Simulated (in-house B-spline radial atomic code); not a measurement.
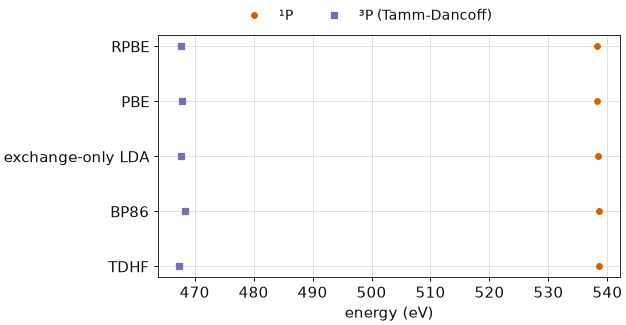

System: No⁶⁶⁺ in [Ar] 3d10 4s2 4p6. All runs are linear response, scalar-relativistic (spin-free X2C), without spin-orbit coupling, computed with an in-house B-spline radial code. The plot shows the lowest ¹P (full response) and ³P (Tamm-Dancoff) excitations, 4p→4d, by BP86, PBE, RPBE, TDHF and exchange-only LDA.

> How far do the methods spread?

The ¹P energy runs from 538.2 eV (RPBE) to 538.6 eV (TDHF), the ³P energy from 467.3 eV (TDHF) to 468.4 eV (BP86). The gap between the two (full singlet less Tamm-Dancoff triplet) is smallest for BP86 (70.1 eV) and largest for TDHF (71.3 eV). Spin-orbit splitting, absent here, is large and would split and mix these terms.

Run times: 5 timed runs behind this took 1.4 to 2 s of wall time each (median 1.7 s), on one thread of Arm Neoverse N1. The hosts were shared, so the times are rough.
